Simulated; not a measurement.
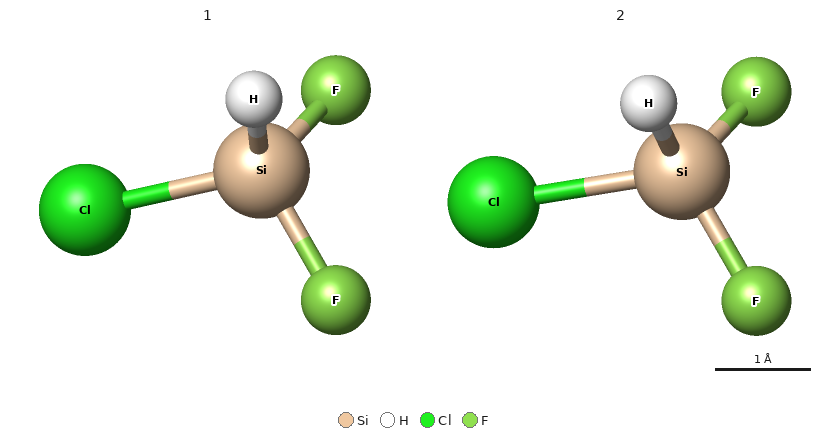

Two geometries of SiHClF$_{2}$, drawn at one scale. One is the start of a relaxation, the other its converged end. Style: ball-and-stick. Shown at a tilt.

Computed with RKS PBE0-D4/6-31G* in the program. Set-up: no spin polarisation; force threshold 0.03 eV/Å; at most 50 steps.

**Which of the two is the end point?**

Structure 1 is the relaxed one. The run was meant to prepare an end point of a later path (reaction) calculation, from a guessed geometry; whether the relaxed structure still is that end point isn't judged here. The largest move after the best rigid fit is that of the H atom, 0.21 Å. Largest moves by element: H 0.21 Å, Cl 0.17 Å, F 0.08 Å, Si 0.08 Å. Among the contacts that change: Cl–Si 2.079 → 2.029 Å, H–Si 1.450 → 1.469 Å. Among the angles between lasting bonds that change: H–Si–Cl 93.6° → 110.5°, H–Si–F 115.5° → 110.3°, Cl–Si–F 112.0° → 108.8°. Over 5 accepted moves (6 points after the start) the energy falls by 0.211 eV. Largest force component: 1.5 eV/Å at the start, 0.00096 eV/Å at the end. The line search rejected the trial step at point 5 of the run, counted from 0. Cost: 22 s on 1 thread of Arm Neoverse V1, with other jobs on the host, peak memory 0.13 GiB.
